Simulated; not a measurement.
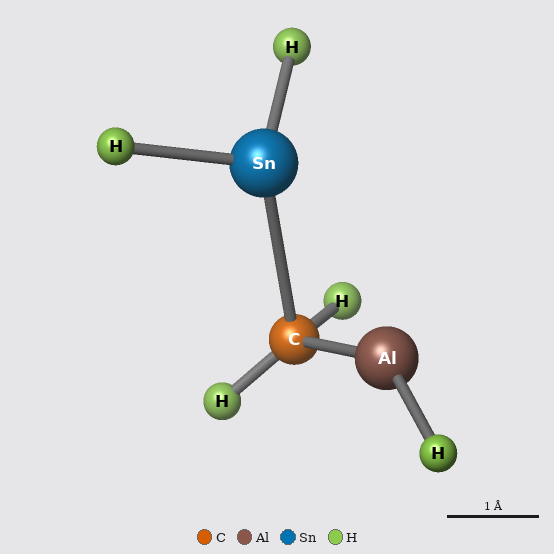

Rendered structure (ball-and-stick style). Every bond is drawn as one stick, whatever its order.

The computed structure is the end point of a PBE-D4/def2-SVP optimisation. No frequency run is at hand to confirm it as a minimum.

**Count the atoms of each element.**

CH₅AlSn, 8 atoms: 1 carbon, 5 hydrogen, 1 aluminium and 1 tin.

**Give the symmetry (Schoenflies symbol).**

C1.

**How many atoms are distinct by symmetry?**

8: 1 C, 1 Al, 1 Sn, 1 H, 1 H, 1 H, 1 H, 1 H.

Timing: the calculation behind this (8 atoms in its input) took 34 s of wall time on 2 threads of Intel Xeon Platinum 8259CL. The host was shared, and the program was a development build.
